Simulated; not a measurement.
# 2H-MoSe₂ monolayer: electron bands

2H-MoSe₂ monolayer; a = 3.282 Å in the plane. The bands below were computed with PBE (a plane-wave cutoff of 420 eV and 18 × 18 × 1 k-points). Zero is the top of the valence band.

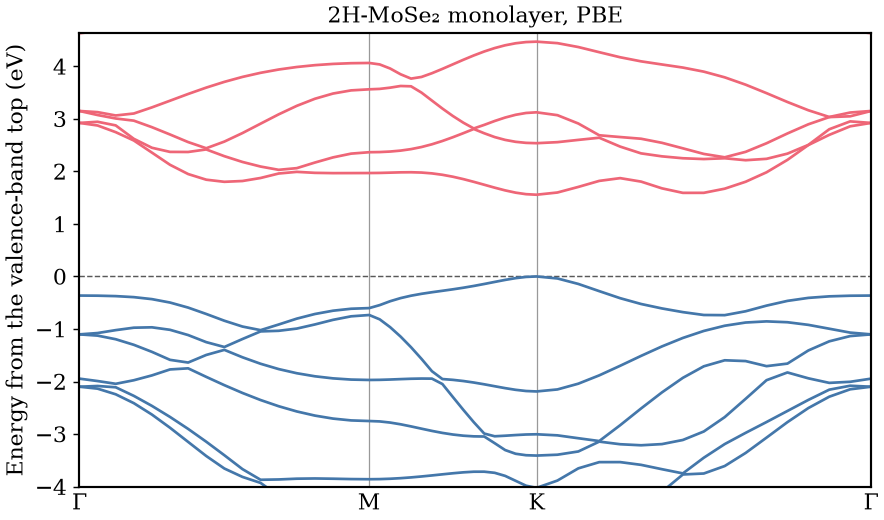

Both band edges lie at K on this path. The gap is 1.56 eV and direct on this path, to within 0.01 eV. PBE as a rule gives too small a gap, so the measured one is probably larger. Spin–orbit coupling isn't included.

| point | highest filled (eV) | lowest empty (eV) | difference (eV) |
| --- | --- | --- | --- |
| Γ | −0.36 | 2.92 | 3.29 |
| M | −0.60 | 1.97 | 2.57 |
| K | 0.00 | 1.56 | 1.56 |

Run time: 14 s on 2 threads of Intel Xeon Platinum 8488C (Sapphire Rapids), shared host (SCF, bands and DOS, PBE-D3(BJ), MoSe2, 3 atoms, k-mesh 18×18×1, cutoff 420 eV).
